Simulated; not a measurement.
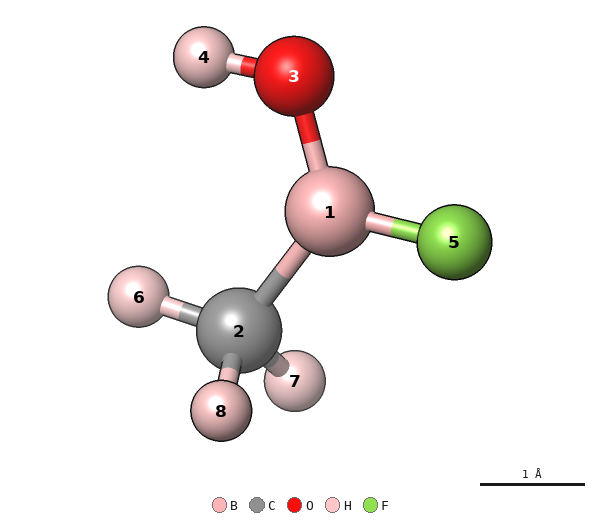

Orthographic view. Depth is shown by fading: the farther an atom, the more it takes the colour of the background. The computed structure is the end point of a PBE0-D4/def2-TZVP optimisation.

Give the distance matrix in Å.

```tsv
atom	B1	C2	O3	H4	F5	H6	H7	H8
B1	0.00							
C2	1.57	0.00						
O3	1.35	2.60	0.00					
H4	1.94	2.68	0.96	0.00				
F5	1.33	2.50	2.27	3.10	0.00			
H6	2.25	1.09	2.81	2.50	3.43	0.00		
H7	2.20	1.09	3.31	3.44	2.80	1.77	0.00	
H8	2.20	1.09	3.31	3.44	2.80	1.77	1.75	0.00
```

The PBE0-D4/def2-TZVP run behind this (8 atoms in its input) took 45 s of wall time on 2 threads of Arm Neoverse V2. The host was shared, and the program was a development build.
